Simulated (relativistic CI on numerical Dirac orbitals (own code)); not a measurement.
# Run report: Fe²⁺, relativistic CI calculation

Fe²⁺. Computed at this level: Dirac-Coulomb-Breit CI, KLI orbitals optimised for each configuration, model QED (radiative potential, 1s self-energy scaled to tabulated hydrogen-like ionisation energies), one configuration in a parametric crystal field (relativistic CI on numerical Dirac orbitals, in-house).

## The input
```
atom Fe  Z=26  charge=2  electrons=24
nucleus A=56  rms_radius_fm=3.7377
hamiltonian dirac-coulomb  breit=on  qed=on  c_scale=1
orbitals kli  potential=per-configuration
slater_scale 1
correlation none
mixing on
configurations
  [Ar] 3d6
end
crystal_field D3d 10Dq=10100 Dsigma=980 Dtau=110
```

The program writes its results to a structured record and prints no log; tables and figures of this report are taken from that record.

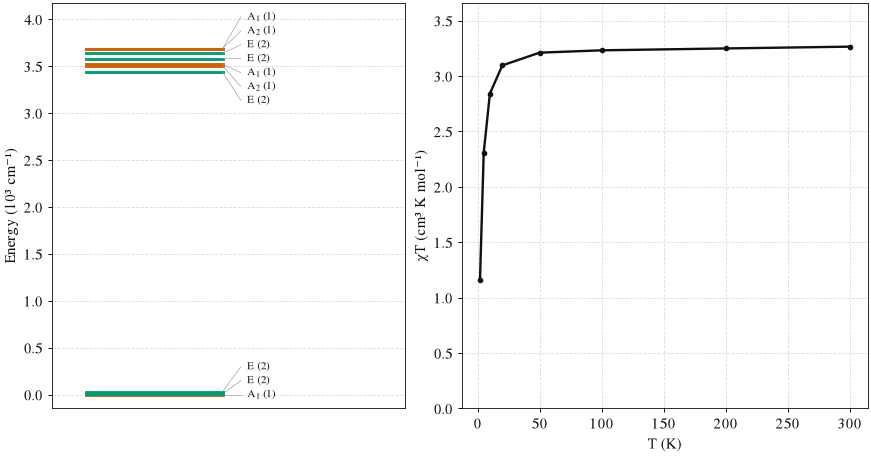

Fe²⁺ (3d⁶) in a field of D3d symmetry with 10Dq = 10,100, Dσ = 980, Dτ = 110 cm⁻¹. Labels give the double-group representation and, in brackets, the degeneracy; the lowest 10 of 141 levels are drawn. One open-shell configuration in a parametric field without covalency; powder susceptibility by Van Vleck's formula. The ground level is A₁, a singlet, with total spin S = 2.00 (from expectation values). The next level lies at 7.9 cm⁻¹ (E). The field lowers the ground state by 6,290 cm⁻¹ against the free ion. χT is 1.16 cm³ K mol⁻¹ at 2 K, 3.21 at 50 K and 3.27 at 300 K, an effective moment of 5.11 μB at room temperature.

## Summary

```tsv
quantity	value
outcome	converged
levels computed	141
hardware	1 CPU thread, shared host
```

## Notes

To bear in mind: the configuration is the one typed, which at low charge need not be the free ion's ground configuration.
